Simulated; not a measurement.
**GaN: geometry relaxation (part 1 of 2)**

GaN (12 atoms in the cell), computed with DFT, r2SCAN, plane waves, PAW, no spin polarisation.

The structure was made by a generator, so it may or may not be a known phase.

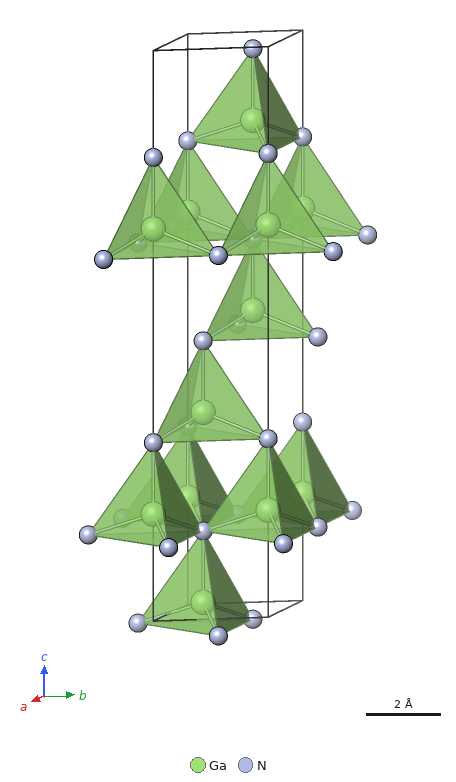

*The input geometry (polyhedral view of the cell of the calculation, seen slightly off an axis; polyhedra are completed across the faces of the cell). An atom can appear more than once, as a periodic image.*

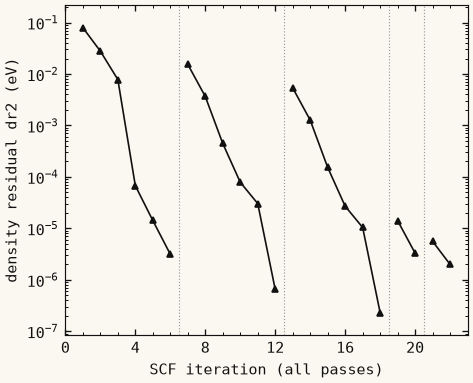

*Convergence of the self-consistent field: density residual dr2 against the SCF iteration. The dotted lines part the SCF passes of the relaxation: geometry steps, rejected trials and re-solves on a re-selected basis.*

The 5 passes take 2 to 6 iterations each, 22 in all.

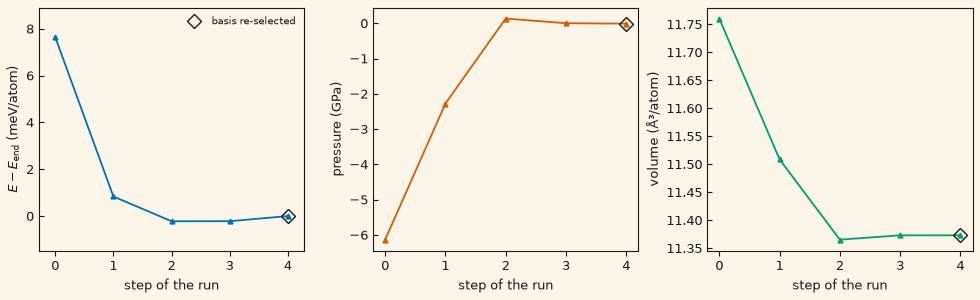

*Progress of the relaxation, step by step (the first geometry is step 0 here and step 1 in the log).*

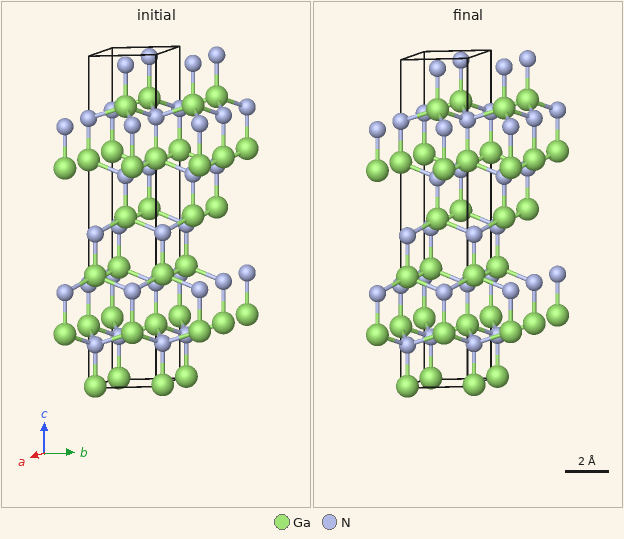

*Before (left) and after (right) the relaxation, at one scale (ball-and-stick view of the cell of the calculation, repeated 2 × 2 × 1, seen slightly off an axis).*

Over 3 geometry steps the energy falls by 7.9 meV per atom. The largest force component goes from 0.0063 to 0.0008 eV/Å. The pressure goes from −6.13 to −0.01 GPa. The atoms keep their places relative to the cell (all moves are under 0.005 Å). The drawn cell changes as follows: a = b 3.217 → 3.181 Å (−1.1 %), c 15.748 → 15.571 Å (−1.1 %); the volume changes by −3.3 %. Among the contacts that change: Ga1–N12 1.969 → 1.948 Å. The space group stays P6_3mc (No. 186). A last SCF at the same geometry on a re-selected plane-wave basis shifts the energy by +0.2 meV per atom. (Atoms are counted from 1 in the order of the input.)

The input that produced these results follows, with the program's output.

### Input file
```yaml
crystal:
  lattice:
    - [3.2168423, 0.0, 0.0]
    - [-1.6084212, 2.7858672, 0.0]
    - [0.0, 0.0, 15.7475143]
  atoms:
    - { symbol: Ga, position: [0.0, 0.0, 0.187531] }
    - { symbol: Ga, position: [0.0, 0.0, 0.687531] }
    - { symbol: Ga, position: [0.3333333, 0.6666667, 0.520713] }
    - { symbol: Ga, position: [0.6666667, 0.3333333, 0.020713] }
    - { symbol: Ga, position: [0.3333333, 0.6666667, 0.853985] }
    - { symbol: Ga, position: [0.6666667, 0.3333333, 0.353985] }
    - { symbol: "N", position: [0.0, 0.0, 0.312646] }
    - { symbol: "N", position: [0.0, 0.0, 0.812646] }
    - { symbol: "N", position: [0.3333333, 0.6666667, 0.97921] }
    - { symbol: "N", position: [0.6666667, 0.3333333, 0.47921] }
    - { symbol: "N", position: [0.3333333, 0.6666667, 0.645916] }
    - { symbol: "N", position: [0.6666667, 0.3333333, 0.145916] }
kpoints:
  mp_grid: { grid: [12, 12, 2] }
hamiltonian:
  xc: r2scan
scf:
  occupations: { method: gaussian, width: 0.02 }
  convergence: { dr2_threshold: 1.0e-05 }
output:
  forces: true
  eigenvalues: true
  stress: true
relax:
  adjacent_minimum: "off"
  f_tol: 0.01
  max_steps: 80
  cell: { stress_tol: 0.05 }
```

Run as:
```bash
dft run input.yaml --threads 4 --pin off --max-ram 8192MiB --backend cpu --events-out ev --progress --plain --runs-dir out
```

### Output
```
Warning: scf.convergence.dr2_threshold = 1e-5 eV is looser than this run's default, which is 1e-7 eV or tighter. The error in the forces grows as the threshold's square root, so leave the key out unless less accurate forces are enough
Warning: relax.cell: scf.convergence.dr2_threshold = 1e-5 eV is looser than the 1.2e-9 eV advised for a relaxation that steers and ends on the stress (1e-10 eV for each atom of the cell: 12). What an SCF threshold leaves in a stress goes as its square root, and in the free energy as the threshold itself, and one threshold admits the most on a small cell: of the crystals measured, under no hybrid functional and no lock of the moments, on runs that ended without the residual-converged pass, on stresses that held no estimate of that error, the worst erred by over 100 MPa in a component at 1e-7 eV an atom and by under 5 at 1e-10. Set scf.convergence.dr2_threshold to 1.2e-9 eV or tighter. The threshold is an SCF's pass mark: one that does not reach it within its budget of iterations ends unconverged, or closes short of it on a stop that the run arms, and scf.convergence.dr2_threshold's page says what that costs each kind of run
The last accepted step is kept in [file] (removed where the run ends without a failure and the disk answers)
Engine: dft, aarch64-unknown-linux-gnu
Pseudopotentials: kind: paw
Pseudopotential: Ga, paw, valence charge 13, recommended cutoff 500 eV (meta_gga), Ga.paw
Pseudopotential: N, paw, valence charge 5, recommended cutoff 500 eV (meta_gga), N.paw
Functional definition: r2SCAN
  parameter k0 = 0.174
  parameter k1 = 0.065
  parameter a1 = 4.9479
  exchange = r2scan_x(k0 = k0, k1 = k1, a1 = a1)
  correlation = r2scan_c
Crystal: 12 atoms, lattice volume = 141.124 Å³
Basis set: ecut = 500 eV, 3567 PW (Γ), exchange–correlation on 96×96×480 points (64 copies of the dense FFT grid, shifted against one another)
Bands: 66, of which v1, the nominal top of the filled ones, is band 54 counted from 1 (53 counted from 0)
Symmetry: 12 space group operations
Space group: P63mc (ITA 186), of the structure as read, at distance tolerance 5.2e-5 Å
k-points: 38 of 288
Non-local potential: Ga, projectors of the file, l = 0: 2, l = 1: 2, l = 2: 3, l = 3: 1
Non-local potential: N, projectors of the file, l = 0: 2, l = 1: 2, l = 2: 1
PAW form: soft (Blöchl's): semilocal exchange-correlation on the pseudo side does not see the compensation charge
PAW frozen core: Ga, regenerated for the run's functional (the file was generated under x = pbe(κ = 0.804, μ = 0.2195149727645171), c = pbe(β = 0.06672455060314922))
PAW frozen core: N, regenerated for the run's functional (the file was generated under x = pbe(κ = 0.804, μ = 0.2195149727645171), c = pbe(β = 0.06672455060314922))
PAW one-centre angular grid: Ga, 590 points (default); XC on 160 Gauss nodes
PAW one-centre angular grid: N, 302 points (default); XC on 160 Gauss nodes
Initial density: superposition of atomic densities (neutral atoms: chi_scale 0, normalization atom), corrected by the library's trained network
Initial wavefunctions: pseudopotential atomic-orbital guess
Functional: x = r2scan, c = r2scan; τ floored in thin density (d = 2e-4 eV/Å³)
SCF iter   1: F=—  HF=-25058.006315 eV  |F-HF|=—  |Δ(HF+E_count)|=         —  Δρ=1.23e-2  dr2=7.95e-2  dr2_τ=5.11e-1  ethr=1.77e-3  ⟨swp⟩=6.2  Hψ=8831  notcnv=0  defer=21
preconditioner: auto → Resta (q_TF=auto, 2.609 Å⁻¹)  ε∞=4.5  [insulator: Δε(μ)=1.963 eV  Ē_g=17.382 eV  σ=0.020 eV  W_gap=1.00  n_scr=54 (ndim 8)  ℏωp=32.5 eV  f_vac=0.004  D(μ)=0.00/eV (n_scr^D=0)  ε∞_Penn≈4.5]
SCF iter   2: F=—  HF=-25058.178228 eV  |F-HF|=—  |Δ(HF+E_count)|=   1.72e-1  Δρ=5.67e-3  dr2=2.78e-2  dr2_τ=9.15e-4  ethr=7.37e-5  ⟨swp⟩=3.0  Hψ=5362  notcnv=0  defer=245
SCF iter   3: F=—  HF=-25058.176911 eV  |F-HF|=—  |Δ(HF+E_count)|=   1.32e-3  Δρ=3.60e-3  dr2=7.81e-3  dr2_τ=2.56e-4  ethr=2.58e-5  ⟨swp⟩=3.0  Hψ=4363  notcnv=0  defer=245
SCF iter   4: F=—  HF=-25058.177062 eV  |F-HF|=—  |Δ(HF+E_count)|=   1.51e-4  Δρ=2.85e-4  dr2=6.74e-5  dr2_τ=2.58e-5  ethr=7.23e-6  ⟨swp⟩=2.8  Hψ=4240  notcnv=0  defer=245
SCF iter   5: F=—  HF=-25058.177126 eV  |F-HF|=—  |Δ(HF+E_count)|=   6.33e-5  Δρ=1.31e-4  dr2=1.42e-5  dr2_τ=1.41e-6  ethr=6.24e-8  ⟨swp⟩=2.0  Hψ=4271  notcnv=0  defer=245
SCF iter   6: F=-25058.177137 eV  HF=-25058.177138 eV  |F-HF|=1.92e-6  |Δ(HF+E_count)|=   1.28e-5  Δρ=4.51e-5  dr2=3.14e-6  dr2_τ=2.54e-7  ethr=9.26e-9  ⟨swp⟩=10.5  Hψ=10846  notcnv=0
SCF 1 converged in 6 iterations: F = -25058.177137 eV  dr2 = 3.14e-6
  greatest PAW one-centre occupation: 0.995 electrons in one spin orbital (limit 2), on the Ga atom at site 5 (counted from 0), in its partial waves of l = 2
relax step   1: F+E_penalty+E_count = -25058.17713651 eV  Δ(F+E_penalty+E_count) = +0.000e0 eV  max|allowed force component| = 6.294e-3 eV/Å  Δτ_max = 0.0000 Å  P = -6.134 GPa  Ω = 141.124 Å³  (6 SCF iters, accepted)
Crystal: 12 atoms, lattice volume = 138.105 Å³
Basis set: ecut = 500 eV, 3471 PW (Γ), exchange–correlation on 96×96×480 points (64 copies of the dense FFT grid, shifted against one another)
Initial density: handed on by an earlier stage of this run
Initial wavefunctions: those handed on with the density
iter 1 solved again at ethr=1.40e-5 eV; its pass at ethr=3.10e-3 eV (dr2=1.51e-2 eV) is discarded
SCF iter   1: F=—  HF=-25058.238029 eV  |F-HF|=—  |Δ(HF+E_count)|=         —  Δρ=3.12e-3  dr2=1.54e-2  dr2_τ=1.65e-2  ethr=1.40e-5  ⟨swp⟩=2.4  Hψ=9809  notcnv=0
preconditioner: auto → Resta (q_TF=auto, 2.619 Å⁻¹)  ε∞=4.5  [insulator: Δε(μ)=2.153 eV  Ē_g=17.431 eV  σ=0.020 eV  W_gap=1.00  n_scr=54 (ndim 8)  ℏωp=32.8 eV  f_vac=0.003  D(μ)=0.00/eV (n_scr^D=0)  ε∞_Penn≈4.5]
SCF iter   2: F=—  HF=-25058.259265 eV  |F-HF|=—  |Δ(HF+E_count)|=   2.12e-2  Δρ=1.40e-3  dr2=3.66e-3  dr2_τ=1.25e-4  ethr=1.40e-5  ⟨swp⟩=2.2  Hψ=5030  notcnv=0
SCF iter   3: F=—  HF=-25058.258961 eV  |F-HF|=—  |Δ(HF+E_count)|=   3.04e-4  Δρ=6.72e-4  dr2=4.47e-4  dr2_τ=4.16e-5  ethr=3.39e-6  ⟨swp⟩=2.1  Hψ=3968  notcnv=0
SCF iter   4: F=—  HF=-25058.258898 eV  |F-HF|=—  |Δ(HF+E_count)|=   6.40e-5  Δρ=2.33e-4  dr2=7.87e-5  dr2_τ=6.17e-6  ethr=4.14e-7  ⟨swp⟩=2.0  Hψ=4445  notcnv=0
SCF iter   5: F=—  HF=-25058.258886 eV  |F-HF|=—  |Δ(HF+E_count)|=   1.20e-5  Δρ=1.22e-4  dr2=3.03e-5  dr2_τ=5.39e-7  ethr=7.28e-8  ⟨swp⟩=2.0  Hψ=3667  notcnv=0
SCF iter   6: F=-25058.258881 eV  HF=-25058.258881 eV  |F-HF|=5.31e-8  |Δ(HF+E_count)|=   4.20e-6  Δρ=1.94e-5  dr2=6.49e-7  dr2_τ=2.36e-8  ethr=9.26e-9  ⟨swp⟩=3.6  Hψ=8812  notcnv=0
SCF 2 converged in 6 iterations: F = -25058.258881 eV  dr2 = 6.49e-7
relax step   2: F+E_penalty+E_count = -25058.25888142 eV  Δ(F+E_penalty+E_count) = -8.174e-2 eV  max|allowed force component| = 1.903e-3 eV/Å  Δτ_max = 0.0003 Å  P = -2.276 GPa  Ω = 138.105 Å³  energy of the carried Pulay correction = +1.799e-3 eV  (6 SCF iters, accepted)
Crystal: 12 atoms, lattice volume = 136.383 Å³
Basis set: ecut = 500 eV, 3459 PW (Γ), exchange–correlation on 96×96×480 points (64 copies of the dense FFT grid, shifted against one another)
iter 1 solved again at ethr=5.12e-6 eV; its pass at ethr=3.10e-3 eV (dr2=5.53e-3 eV) is discarded
SCF iter   1: F=—  HF=-25058.264628 eV  |F-HF|=—  |Δ(HF+E_count)|=         —  Δρ=1.85e-3  dr2=5.37e-3  dr2_τ=5.67e-3  ethr=5.12e-6  ⟨swp⟩=2.1  Hψ=10090  notcnv=0
preconditioner: auto → Resta (q_TF=auto, 2.624 Å⁻¹)  ε∞=4.6  [insulator: Δε(μ)=2.235 eV  Ē_g=17.518 eV  σ=0.020 eV  W_gap=1.00  n_scr=54 (ndim 8)  ℏωp=33.0 eV  f_vac=0.004  D(μ)=0.00/eV (n_scr^D=0)  ε∞_Penn≈4.6]
SCF iter   2: F=—  HF=-25058.271717 eV  |F-HF|=—  |Δ(HF+E_count)|=   7.09e-3  Δρ=8.31e-4  dr2=1.27e-3  dr2_τ=4.41e-5  ethr=4.97e-6  ⟨swp⟩=2.0  Hψ=5016  notcnv=0
SCF iter   3: F=—  HF=-25058.271600 eV  |F-HF|=—  |Δ(HF+E_count)|=   1.17e-4  Δρ=3.97e-4  dr2=1.53e-4  dr2_τ=1.42e-5  ethr=1.18e-6  ⟨swp⟩=2.0  Hψ=3591  notcnv=0
SCF iter   4: F=—  HF=-25058.271578 eV  |F-HF|=—  |Δ(HF+E_count)|=   2.20e-5  Δρ=1.39e-4  dr2=2.69e-5  dr2_τ=2.08e-6  ethr=1.42e-7  ⟨swp⟩=2.0  Hψ=4439  notcnv=0
SCF iter   5: F=—  HF=-25058.271574 eV  |F-HF|=—  |Δ(HF+E_count)|=   3.81e-6  Δρ=7.23e-5  dr2=1.04e-5  dr2_τ=1.97e-7  ethr=9.26e-9  ⟨swp⟩=6.5  Hψ=10862  notcnv=0
SCF iter   6: F=-25058.271573 eV  HF=-25058.271573 eV  |F-HF|=1.42e-8  |Δ(HF+E_count)|=   1.42e-6  Δρ=1.15e-5  dr2=2.29e-7  dr2_τ=8.00e-9  ethr=9.26e-9  ⟨swp⟩=5.0  Hψ=8978  notcnv=0
SCF 3 converged in 6 iterations: F = -25058.271573 eV  dr2 = 2.29e-7
relax step   3: F+E_penalty+E_count = -25058.27157283 eV  Δ(F+E_penalty+E_count) = -1.269e-2 eV  max|allowed force component| = 8.400e-4 eV/Å  Δτ_max = 0.0002 Å  P = +0.134 GPa  Ω = 136.383 Å³  energy of the carried Pulay correction = +2.842e-3 eV  (6 SCF iters, accepted)
Crystal: 12 atoms, lattice volume = 136.477 Å³
iter 1 solved again at ethr=1.35e-8 eV; its pass at ethr=3.10e-3 eV (dr2=1.45e-5 eV) is discarded
SCF iter   1: F=—  HF=-25058.271534 eV  |F-HF|=—  |Δ(HF+E_count)|=         —  Δρ=1.01e-4  dr2=1.41e-5  dr2_τ=1.82e-5  ethr=1.35e-8  ⟨swp⟩=2.0  Hψ=9297  notcnv=0
preconditioner: auto → Resta (q_TF=auto, 2.624 Å⁻¹)  ε∞=4.6  [insulator: Δε(μ)=2.224 eV  Ē_g=17.506 eV  σ=0.020 eV  W_gap=1.00  n_scr=54 (ndim 8)  ℏωp=33.0 eV  f_vac=0.005  D(μ)=0.00/eV (n_scr^D=0)  ε∞_Penn≈4.6]
SCF iter   2: F=-25058.271554 eV  HF=-25058.271556 eV  |F-HF|=1.65e-6  |Δ(HF+E_count)|=   2.19e-5  Δρ=4.57e-5  dr2=3.29e-6  dr2_τ=1.14e-7  ethr=9.26e-9  ⟨swp⟩=3.3  Hψ=10627  notcnv=0
SCF 4 converged in 2 iterations: F = -25058.271554 eV  dr2 = 3.29e-6
relax step   4: F+E_penalty+E_count = -25058.27155415 eV  Δ(F+E_penalty+E_count) = +1.869e-5 eV  max|allowed force component| = 7.757e-4 eV/Å  Δτ_max = 0.0001 Å  P = +0.002 GPa  Ω = 136.477 Å³  energy of the carried Pulay correction = +2.785e-3 eV  (2 SCF iters, accepted)
Initial wavefunctions: pseudopotential atomic-orbital guess (no wavefunctions were taken with the density)
iter 1 solved again at ethr=2.56e-8 eV; its pass at ethr=3.10e-3 eV (dr2=2.77e-5 eV) is discarded
SCF iter   1: F=—  HF=-25058.268926 eV  |F-HF|=—  |Δ(HF+E_count)|=         —  Δρ=9.36e-5  dr2=5.58e-6  dr2_τ=2.01e-6  ethr=2.56e-8  ⟨swp⟩=3.3  Hψ=16306  notcnv=0
SCF iter   2: F=-25058.268927 eV  HF=-25058.268927 eV  |F-HF|=9.69e-8  |Δ(HF+E_count)|=   7.20e-7  Δρ=5.75e-5  dr2=1.99e-6  dr2_τ=9.07e-8  ethr=5.17e-9  ⟨swp⟩=7.1  Hψ=9807  notcnv=0
SCF 5 converged in 2 iterations: F = -25058.268927 eV  dr2 = 1.99e-6
  greatest PAW one-centre occupation: 0.995 electrons in one spin orbital (limit 2), on the Ga atom at site 4 (counted from 0), in its partial waves of l = 2
```

Cost: the run behind this (12 atoms in its input) needed 76 s of wall time on 4 threads of Arm Neoverse V2, with a peak memory of 0.92 GiB. The host was shared, and the program was a development build.
